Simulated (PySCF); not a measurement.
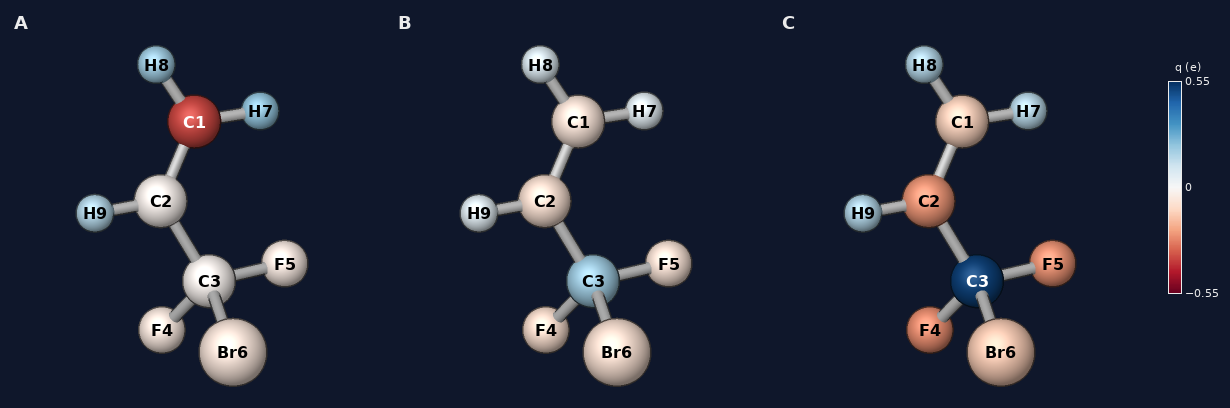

Atomic charges of one calculation by 3 schemes, on one colour scale. The computed structure is the end point of a PBE0-D3(BJ)/def2-SVP optimisation. No frequency run is at hand to confirm it as a minimum. Computed with PBE0/pcSseg-1 in dimethylsulfoxide (IEF-PCM) (PySCF 2.14.0).

**The schemes are ESP-fitted, Hirshfeld, Mulliken. Which panel shows which?**

A ESP-fitted, B Hirshfeld, C Mulliken.

List the charges (e), one line for each set of equivalent atoms.

```json
{"atom": "C1", "ESP-fitted": "−0.37", "Hirshfeld": "−0.07", "Mulliken": "−0.12"}
{"atom": "C2", "ESP-fitted": "−0.03", "Hirshfeld": "−0.08", "Mulliken": "−0.24"}
{"atom": "C3", "ESP-fitted": "−0.02", "Hirshfeld": "0.19", "Mulliken": "0.52"}
{"atom": "F4", "ESP-fitted": "−0.06", "Hirshfeld": "−0.09", "Mulliken": "−0.25"}
{"atom": "F5", "ESP-fitted": "−0.05", "Hirshfeld": "−0.07", "Mulliken": "−0.25"}
{"atom": "Br6", "ESP-fitted": "−0.06", "Hirshfeld": "−0.08", "Mulliken": "−0.13"}
{"atom": "H7", "ESP-fitted": "0.22", "Hirshfeld": "0.06", "Mulliken": "0.15"}
{"atom": "H8", "ESP-fitted": "0.19", "Hirshfeld": "0.07", "Mulliken": "0.16"}
{"atom": "H9", "ESP-fitted": "0.16", "Hirshfeld": "0.06", "Mulliken": "0.17"}
```

Cost: the PBE0/pcSseg-1 NMR shielding run behind this (9 atoms in its input) took 40 s of wall time on one thread (processor not recorded).
